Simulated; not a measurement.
# BClHS with multiplicity 2: molecular dynamics

Aim: follow the molecule's vibrations and see whether its bonds hold. The start is relaxed first. Runs: 100 steps of 0.25 fs under a Nosé-Hoover thermostat at 1000 K; 100 steps of 0.5 fs under a Langevin thermostat at 500 K; 100 steps of 0.25 fs at constant energy, with velocities drawn for 50 K. SMILES of the start: S[B]Cl.

Program: an electronic-structure code. Level of theory: UKS PBE0/def2-SVP. These are calculated values, not measurements.

### Step 1. The system as given

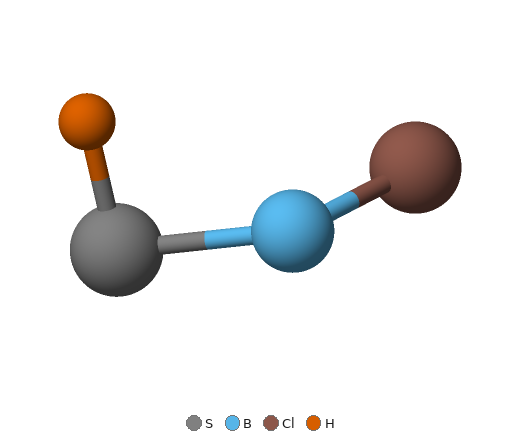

Start, viewed from a chosen angle; sulfur grey, boron blue, chlorine brown, hydrogen orange.

Structure file:

```xyz
4

S     0.7076   -1.0733    0.3769
B    -0.4237   -0.0237   -0.8020
Cl   -1.8495    0.9791   -0.1455
H     1.6211    0.0576    0.5503
```

### Step 2. Relaxing the start

Input file input.yaml:

```yaml
crystal:
  periodic: [false, false, false]
  atoms:
    - { symbol: S, position_ang: [0.7076, -1.0733, 0.3769] }
    - { symbol: B, position_ang: [-0.4237, -0.0237, -0.802] }
    - { symbol: Cl, position_ang: [-1.8495, 0.9791, -0.1455] }
    - { symbol: H, position_ang: [1.6211, 0.0576, 0.5503] }
magnetization:
  spin_polarized: true
  initial_magnetization: 1
basis:
  gaussian: { orbitals: def2-SVP }
hamiltonian:
  xc: pbe0
relax:
  f_tol: 0.02
  max_steps: 40
```

Command:

```bash
> dft run input.yaml --threads 1 --pin off --max-ram 2048MiB --backend cpu --events-out ev --progress --plain --runs-dir out
```

Standard output (excerpt; [...] marks lines left out):

```text
Warning: RAYON_NUM_THREADS=1 ignored (pool sized by the plan → 1); use --threads N
[...]
Functional definition: PBE0
[...]
564 factors; integrals over basis functions are off by at most 1.7e-4 eV
[...]
mean field -24032.78984705 eV, -883.1887368692 hartree, gradient 5.5e-5 eV, S^2 0.753798; 0 other end points of the search recorded, 0 dependent functions left out
[...]
reference -24032.78986608 eV, -883.1887375684 hartree; 20, 19 occupied and 35, 36 virtual orbitals, 564 factors
relax step   1: F+E_penalty+E_count = -24032.78984705 eV  Δ(F+E_penalty+E_count) = +0.000e0 eV  max|allowed force component| = 2.524e0 eV/Å  Δτ_max = 0.0000 Å  (30 SCF iters, accepted)
[...]
relax step   3: F+E_penalty+E_count = -24033.33692840 eV  Δ(F+E_penalty+E_count) = -2.022e-1 eV  max|allowed force component| = 3.735e-1 eV/Å  Δτ_max = 0.1511 Å  (39 SCF iters, accepted)
[...]
relax step   5: F+E_penalty+E_count = -24033.71522472 eV  Δ(F+E_penalty+E_count) = -1.576e-1 eV  max|allowed force component| = 1.431e0 eV/Å  Δτ_max = 0.1924 Å  (34 SCF iters, accepted)
[...]
relax step   7: F+E_penalty+E_count = -24033.80541256 eV  Δ(F+E_penalty+E_count) = -5.455e-2 eV  max|allowed force component| = 2.689e-1 eV/Å  Δτ_max = 0.1067 Å  (33 SCF iters, accepted)
[...]
relax step   9: F+E_penalty+E_count = -24033.80875982 eV  Δ(F+E_penalty+E_count) = -1.055e-3 eV  max|allowed force component| = 2.474e-2 eV/Å  Δτ_max = 0.0077 Å  (28 SCF iters, accepted)
[...]
relax step  10: F+E_penalty+E_count = -24033.80878469 eV  Δ(F+E_penalty+E_count) = -2.486e-5 eV  max|allowed force component| = 1.205e-3 eV/Å  Δτ_max = 0.0013 Å  (28 SCF iters, accepted)
564 factors; integrals over basis functions are off by at most 3.8e-4 eV
[...]
mean field -24033.80878469 eV, -883.2261821366 hartree, gradient 1.3e-5 eV, S^2 0.753779; 1 other end points of the search recorded, 0 dependent functions left out
[...]
reference -24033.80880321 eV, -883.2261828174 hartree; 20, 19 occupied and 35, 36 virtual orbitals, 564 factors
Total energy: -24033.80880321 eV, -883.2261828174 hartree
Atom 0 at     0.564445    -0.784864     0.541053 Å, force    -0.000131    -0.000755     0.000595 eV/Å
Atom 1 at    -0.297552     0.478806    -0.356147 Å, force    -0.001205     0.000302    -0.000082 eV/Å
Atom 2 at    -2.022096     0.613801    -0.429290 Å, force     0.000762     0.000136    -0.000190 eV/Å
Atom 3 at     1.810704    -0.368043     0.224083 Å, force     0.000574     0.000317    -0.000323 eV/Å
Dipole moment:     0.229256    -0.059348     0.039539 e Å
```

Wall time 31 s (1 thread of AMD EPYC 7R43 (Zen 3), shared host); peak memory 0.15 GiB.

Relaxation path:

| step | energy from step 1 (eV) | largest force component (eV/Å) |
| --- | --- | --- |
| 1 | 0.0000 | 2.5236 |
| 2 | -0.3449 | 1.0176 |
| 3 | -0.5471 | 0.3735 |
| 4 | -0.7678 | 1.0644 |
| 5 | -0.9254 | 1.4314 |
| 6 | -0.9610 | 0.5843 |
| 7 | -1.0156 | 0.2689 |
| 8 | -1.0179 | 0.1648 |
| 9 | -1.0189 | 0.0247 |
| 10 | -1.0189 | 0.0012 |

Step 1 is the start.

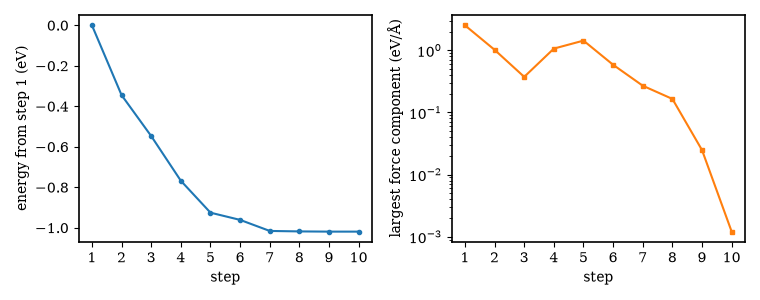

Energy and largest force along the relaxation.

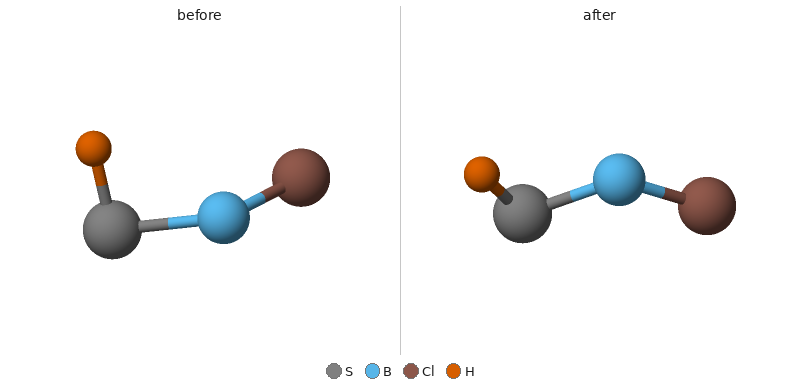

Before and after, at one scale.

After: Bond lengths: S1–B2 1.773 Å, B2–Cl3 1.731 Å, S1–H4 1.352 Å. Angles: S1–B2–Cl3 124.1°, B2–S1–H4 96.3°.

### Step 3. Run 1

100 steps of 0.25 fs under a Nosé-Hoover thermostat at 1000 K, from the relaxed start.

Input file input.yaml:

```yaml
crystal:
  periodic: [false, false, false]
  atoms:
    - { symbol: S, position_ang: [0.564445, -0.784864, 0.541053] }
    - { symbol: B, position_ang: [-0.297552, 0.478806, -0.356147] }
    - { symbol: Cl, position_ang: [-2.022096, 0.613801, -0.42929] }
    - { symbol: H, position_ang: [1.810704, -0.368043, 0.224083] }
magnetization:
  spin_polarized: true
  initial_magnetization: 1
basis:
  gaussian: { orbitals: def2-SVP }
hamiltonian:
  xc: pbe0
md:
  timestep: 0.25
  n_steps: 100
  ensemble: nvt_nose_hoover
  temperature: 1000.0
  initial_velocities: maxwell_boltzmann
  seed: 857715
  nose_hoover: { tau: 20.0, chain_length: 1 }
```

Command:

```bash
> dft run input.yaml --threads 1 --pin off --max-ram 2048MiB --backend cpu --events-out ev --progress --plain --runs-dir out
```

Standard output (excerpt; [...] marks lines left out):

```text
Warning: RAYON_NUM_THREADS=1 ignored (pool sized by the plan → 1); use --threads N
[...]
Functional definition: PBE0
[...]
562 factors; integrals over basis functions are off by at most 3.8e-4 eV
[...]
mean field -24033.80876860 eV, -883.2261815454 hartree, gradient 6.2e-5 eV, S^2 0.753779; 0 other end points of the search recorded, 0 dependent functions left out
[...]
reference -24033.80878742 eV, -883.2261822370 hartree; 20, 19 occupied and 35, 36 virtual orbitals, 562 factors
md step     0: t =     0.00 fs  T =  1000.0 K  F+E_penalty+E_count = -24033.80876860 eV  E_kin = 0.258520 eV  conserved = -24033.55024860 eV  (28 SCF iters)
[...]
md step    12: t =     3.00 fs  T =   922.2 K  F+E_penalty+E_count = -24033.78857443 eV  E_kin = 0.238402 eV  conserved = -24033.55024563 eV  (28 SCF iters)
[...]
md step    24: t =     6.00 fs  T =   735.4 K  F+E_penalty+E_count = -24033.73937916 eV  E_kin = 0.190105 eV  conserved = -24033.55022889 eV  (28 SCF iters)
[...]
md step    36: t =     9.00 fs  T =   573.5 K  F+E_penalty+E_count = -24033.69490191 eV  E_kin = 0.148261 eV  conserved = -24033.55022617 eV  (28 SCF iters)
[...]
md step    48: t =    12.00 fs  T =   465.8 K  F+E_penalty+E_count = -24033.66242245 eV  E_kin = 0.120409 eV  conserved = -24033.55022735 eV  (29 SCF iters)
md step    49: t =    12.25 fs  T =   458.0 K  F+E_penalty+E_count = -24033.65994755 eV  E_kin = 0.118405 eV  conserved = -24033.55022725 eV  (29 SCF iters)
```

### Step 4. The log goes on: dynamics from the start

The log, continued (excerpt; [...] marks lines left out):

```text
md step    50: t =    12.50 fs  T =   450.4 K  F+E_penalty+E_count = -24033.65750299 eV  E_kin = 0.116443 eV  conserved = -24033.55022721 eV  (29 SCF iters)
[...]
md step    62: t =    15.50 fs  T =   365.1 K  F+E_penalty+E_count = -24033.62881328 eV  E_kin = 0.094376 eV  conserved = -24033.55023117 eV  (28 SCF iters)
[...]
md step    74: t =    18.50 fs  T =   269.2 K  F+E_penalty+E_count = -24033.59654517 eV  E_kin = 0.069598 eV  conserved = -24033.55022191 eV  (28 SCF iters)
[...]
md step    86: t =    21.50 fs  T =   211.6 K  F+E_penalty+E_count = -24033.57412448 eV  E_kin = 0.054707 eV  conserved = -24033.55022011 eV  (28 SCF iters)
[...]
md step    98: t =    24.50 fs  T =   220.3 K  F+E_penalty+E_count = -24033.56766032 eV  E_kin = 0.056940 eV  conserved = -24033.55021644 eV  (28 SCF iters)
[...]
md step    99: t =    24.75 fs  T =   224.7 K  F+E_penalty+E_count = -24033.56794480 eV  E_kin = 0.058083 eV  conserved = -24033.55021613 eV  (28 SCF iters)
[...]
md step   100: t =    25.00 fs  T =   229.8 K  F+E_penalty+E_count = -24033.56838792 eV  E_kin = 0.059418 eV  conserved = -24033.55021599 eV  (31 SCF iters)
Total energy: -24033.56840692 eV, -883.2173484166 hartree
Atom 0 at     0.633737    -0.802484     0.568959 Å, force    -0.492837    -0.090844     0.011812 eV/Å
Atom 1 at    -0.322083     0.465959    -0.239723 Å, force    -0.898769     0.120535    -0.661970 eV/Å
Atom 2 at    -2.070508     0.641533    -0.472911 Å, force     0.907320    -0.106895     0.527071 eV/Å
Atom 3 at     1.572480    -0.645169    -0.377938 Å, force     0.484286     0.077203     0.123086 eV/Å
Dipole moment:     0.206398    -0.115866    -0.014446 e Å
```

It took 3.5 min on 1 thread of AMD EPYC 7R43 (Zen 3), shared host; peak memory 0.14 GiB.

### Step 5. The trajectory

One step in 4; energies are changes from step 0:

| time (fs) | T (K) | potential energy change (meV/atom) | conserved energy change (meV/atom) |
| --- | --- | --- | --- |
| 0.0 | 1000 | 0.0 | 0.00 |
| 1.0 | 991 | 0.6 | 0.00 |
| 2.0 | 965 | 2.3 | 0.00 |
| 3.0 | 922 | 5.0 | 0.00 |
| 4.0 | 866 | 8.7 | 0.00 |
| 5.0 | 802 | 12.9 | 0.00 |
| 6.0 | 735 | 17.3 | 0.00 |
| 7.0 | 673 | 21.5 | 0.01 |
| 8.0 | 619 | 25.2 | 0.01 |
| 9.0 | 573 | 28.5 | 0.01 |
| 10.0 | 534 | 31.4 | 0.01 |
| 11.0 | 498 | 34.0 | 0.01 |
| 12.0 | 466 | 36.6 | 0.01 |
| 13.0 | 436 | 39.0 | 0.01 |
| 14.0 | 408 | 41.4 | 0.00 |
| 15.0 | 380 | 43.7 | 0.00 |
| 16.0 | 350 | 46.3 | 0.00 |
| 17.0 | 317 | 49.0 | 0.01 |
| 18.0 | 285 | 51.7 | 0.01 |
| 19.0 | 255 | 54.3 | 0.01 |
| 20.0 | 232 | 56.4 | 0.01 |
| 21.0 | 216 | 58.0 | 0.01 |
| 22.0 | 208 | 59.2 | 0.01 |
| 23.0 | 207 | 60.0 | 0.01 |
| 24.0 | 213 | 60.3 | 0.01 |
| 25.0 | 230 | 60.1 | 0.01 |

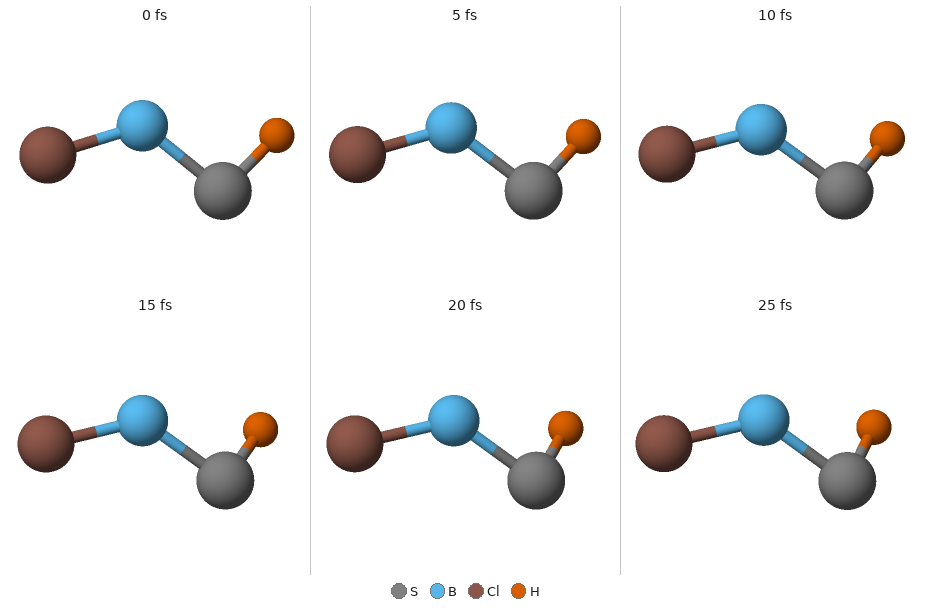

Six frames of the run, seen from a chosen angle. Sticks join atoms within a bonding distance in each frame.

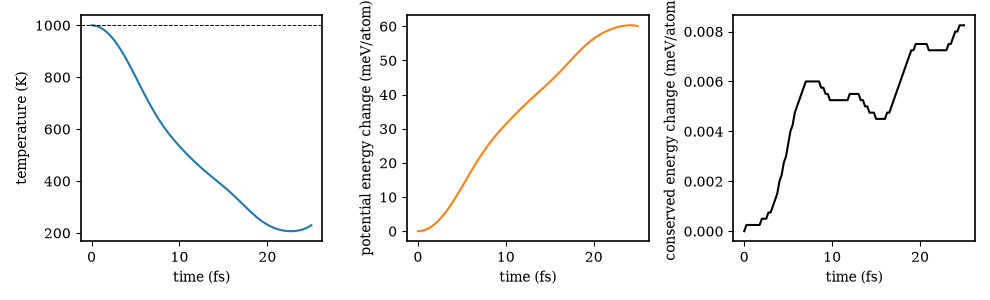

Time series of the run, each on its own scale. The dashed line is the set temperature.

### Step 6. Snapshots as a file

Extended XYZ, with forces in eV/Å:

```xyz
4
time_fs=3.0 T=922 dE=0.0202
S     0.573   -0.784    0.544   -0.029   -0.019   -0.062
B    -0.324    0.477   -0.330    0.760   -0.106   -0.104
Cl   -2.022    0.616   -0.436   -0.594    0.044    0.084
H     1.810   -0.456    0.096   -0.137    0.082    0.083
4
time_fs=6.2 T=719 dE=0.0737
S     0.582   -0.784    0.547    0.081   -0.066   -0.155
B    -0.346    0.475   -0.303    1.345   -0.165   -0.237
Cl   -2.023    0.619   -0.444   -1.070    0.086    0.150
H     1.795   -0.543   -0.035   -0.357    0.146    0.242
4
time_fs=9.5 T=553 dE=0.1198
S     0.591   -0.784    0.550   -0.125   -0.245   -0.008
B    -0.356    0.471   -0.279    1.378   -0.103   -0.422
Cl   -2.027    0.623   -0.451   -1.122    0.098    0.218
H     1.747   -0.615   -0.143   -0.132    0.250    0.211
4
time_fs=12.5 T=450 dE=0.1513
S     0.599   -0.785    0.552   -0.320   -0.429    0.242
B    -0.353    0.466   -0.259    0.904    0.061   -0.633
Cl   -2.033    0.626   -0.457   -0.777    0.076    0.303
H     1.691   -0.660   -0.225    0.192    0.291    0.088
4
time_fs=15.5 T=365 dE=0.1800
S     0.607   -0.786    0.556   -0.112   -0.535    0.218
B    -0.344    0.462   -0.244    0.192    0.263   -0.828
Cl   -2.042    0.629   -0.462   -0.238    0.031    0.398
H     1.647   -0.683   -0.300    0.159    0.241    0.212
4
time_fs=18.8 T=262 dE=0.2147
S     0.615   -0.790    0.560    0.154   -0.532    0.009
B    -0.332    0.460   -0.234   -0.503    0.406   -0.935
Cl   -2.052    0.633   -0.467    0.325   -0.026    0.482
H     1.613   -0.684   -0.363    0.025    0.152    0.445
4
time_fs=22.0 T=208 dE=0.2368
S     0.625   -0.796    0.564   -0.077   -0.382    0.016
B    -0.323    0.462   -0.233   -0.885    0.360   -0.873
Cl   -2.062    0.637   -0.470    0.723   -0.075    0.526
H     1.581   -0.669   -0.386    0.239    0.097    0.331
4
time_fs=25.0 T=230 dE=0.2404
S     0.634   -0.802    0.569   -0.493   -0.091    0.012
B    -0.322    0.466   -0.240   -0.899    0.120   -0.662
Cl   -2.071    0.641   -0.473    0.907   -0.107    0.527
H     1.573   -0.645   -0.378    0.484    0.077    0.123
```

Reading of run 1. Against a set 1000 K the second half averages 291 K, going from 450 to 230 K over that half; 52 meV/atom has gone into potential energy, and a thermostat that acts over some 20 fs has not made it up in 25 fs. The conserved energy strays from its start by at most 0.01 meV/atom, under 0.1 % of the mean kinetic energy, which is good for a step of 0.25 fs. The bonding pattern survives the run.

### Step 7. Run 2

100 steps of 0.5 fs under a Langevin thermostat at 500 K, starting from the last frame of an earlier run, with new velocities.

Input file input.yaml:

```yaml
crystal:
  periodic: [false, false, false]
  atoms:
    - { symbol: S, position_ang: [0.633737, -0.802484, 0.568959] }
    - { symbol: B, position_ang: [-0.322083, 0.465959, -0.239723] }
    - { symbol: Cl, position_ang: [-2.070508, 0.641533, -0.472911] }
    - { symbol: H, position_ang: [1.57248, -0.645169, -0.377938] }
magnetization:
  spin_polarized: true
  initial_magnetization: 1
basis:
  gaussian: { orbitals: def2-SVP }
hamiltonian:
  xc: pbe0
md:
  timestep: 0.5
  n_steps: 100
  ensemble: nvt_langevin
  temperature: 500.0
  initial_velocities: maxwell_boltzmann
  seed: 898937
  friction: 0.001
```

Command:

```bash
> dft run input.yaml --threads 1 --pin off --max-ram 2048MiB --backend cpu --events-out ev --progress --plain --runs-dir out
```

Standard output (excerpt; [...] marks lines left out):

```text
Warning: RAYON_NUM_THREADS=1 ignored (pool sized by the plan → 1); use --threads N
[...]
Functional definition: PBE0
[...]
562 factors; integrals over basis functions are off by at most 3.2e-4 eV
[...]
mean field -24033.56838486 eV, -883.2173476057 hartree, gradient 5.9e-5 eV, S^2 0.753494; 0 other end points of the search recorded, 0 dependent functions left out
[...]
reference -24033.56840398 eV, -883.2173483086 hartree; 20, 19 occupied and 35, 36 virtual orbitals, 562 factors
md step     0: t =     0.00 fs  T =   375.0 K  F+E_penalty+E_count = -24033.56838486 eV  E_kin = 0.193890 eV  (30 SCF iters)
[...]
md step    12: t =     6.00 fs  T =   337.9 K  F+E_penalty+E_count = -24033.55308720 eV  E_kin = 0.174695 eV  (36 SCF iters)
[...]
md step    24: t =    12.00 fs  T =   332.7 K  F+E_penalty+E_count = -24033.55883427 eV  E_kin = 0.172032 eV  (36 SCF iters)
[...]
md step    36: t =    18.00 fs  T =   498.5 K  F+E_penalty+E_count = -24033.64425937 eV  E_kin = 0.257764 eV  (37 SCF iters)
[...]
md step    48: t =    24.00 fs  T =   757.6 K  F+E_penalty+E_count = -24033.76345723 eV  E_kin = 0.391696 eV  (36 SCF iters)
md step    49: t =    24.50 fs  T =   786.5 K  F+E_penalty+E_count = -24033.77224940 eV  E_kin = 0.406639 eV  (36 SCF iters)
md step    50: t =    25.00 fs  T =   797.4 K  F+E_penalty+E_count = -24033.77514471 eV  E_kin = 0.412267 eV  (36 SCF iters)
```

### Step 8. More of the same log: dynamics from the last frame of an earlier run

Output, continued (excerpt; [...] marks lines left out):

```text
md step    51: t =    25.50 fs  T =   804.3 K  F+E_penalty+E_count = -24033.77284426 eV  E_kin = 0.415844 eV  (36 SCF iters)
[...]
md step    63: t =    31.50 fs  T =   644.0 K  F+E_penalty+E_count = -24033.68683486 eV  E_kin = 0.332976 eV  (36 SCF iters)
[...]
md step    75: t =    37.50 fs  T =   443.3 K  F+E_penalty+E_count = -24033.61427784 eV  E_kin = 0.229210 eV  (31 SCF iters)
[...]
md step    87: t =    43.50 fs  T =   337.4 K  F+E_penalty+E_count = -24033.57293742 eV  E_kin = 0.174474 eV  (35 SCF iters)
[...]
md step    99: t =    49.50 fs  T =   382.9 K  F+E_penalty+E_count = -24033.60029211 eV  E_kin = 0.197959 eV  (36 SCF iters)
[...]
md step   100: t =    50.00 fs  T =   379.2 K  F+E_penalty+E_count = -24033.60047261 eV  E_kin = 0.196055 eV  (30 SCF iters)
Total energy: -24033.60049181 eV, -883.2185275144 hartree
Atom 0 at     0.570635    -0.786098     0.394525 Å, force    -0.570491     0.046514    -0.061046 eV/Å
Atom 1 at    -0.412813     0.456050    -0.478027 Å, force     1.077673    -0.226250     0.576095 eV/Å
Atom 2 at    -2.072870     0.625062    -0.176507 Å, force    -1.085068     0.047069    -0.226027 eV/Å
Atom 3 at     1.666777    -0.031492     0.454835 Å, force     0.577887     0.132667    -0.289022 eV/Å
Dipole moment:     0.150286     0.019784     0.067163 e Å
```

It took 3.5 min on 1 thread of AMD EPYC 7R43 (Zen 3), shared host; peak memory 0.15 GiB.

### Step 9. What the atoms did

One step in 6; energies are changes from step 0:

| time (fs) | T (K) | potential energy change (meV/atom) |
| --- | --- | --- |
| 0.0 | 375 | 0.0 |
| 3.0 | 291 | 9.2 |
| 6.0 | 338 | 3.8 |
| 9.0 | 223 | 13.0 |
| 12.0 | 333 | 2.4 |
| 15.0 | 327 | 2.0 |
| 18.0 | 499 | -19.0 |
| 21.0 | 540 | -23.6 |
| 24.0 | 758 | -48.8 |
| 27.0 | 782 | -47.2 |
| 30.0 | 785 | -43.2 |
| 33.0 | 525 | -16.9 |
| 36.0 | 490 | -14.5 |
| 39.0 | 384 | -1.1 |
| 42.0 | 365 | -2.1 |
| 45.0 | 311 | 5.4 |
| 48.0 | 343 | -1.7 |
| 50.0 | 379 | -8.0 |

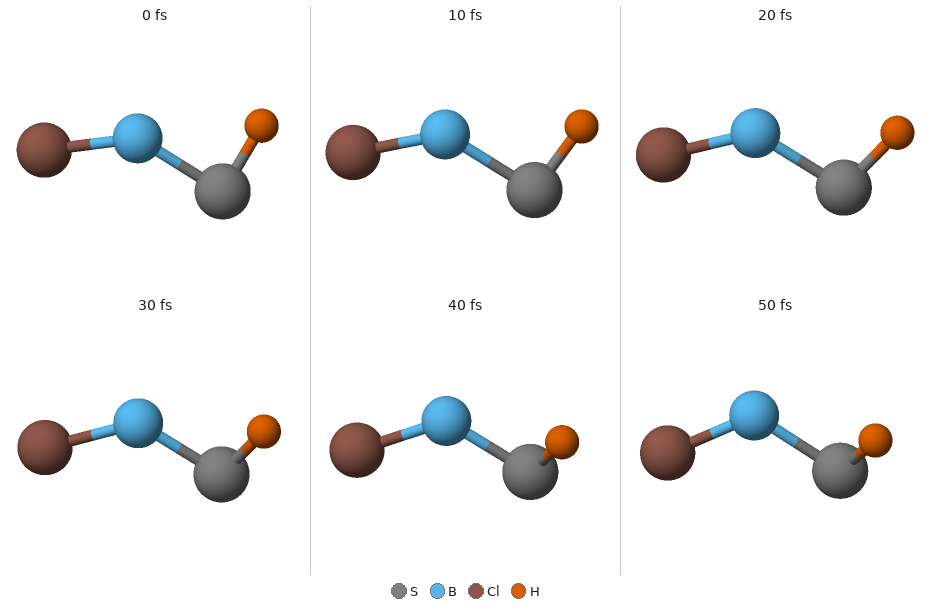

Six frames of the run, seen from a free direction. Sticks join atoms within a bonding distance in each frame.

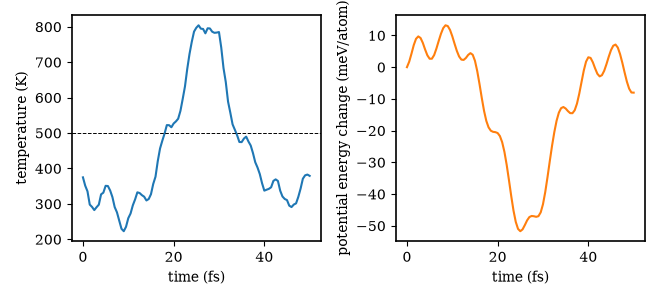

Time series of the run, each on its own scale. The dashed line is the set temperature.

(Part 1 of 2 ends here.)
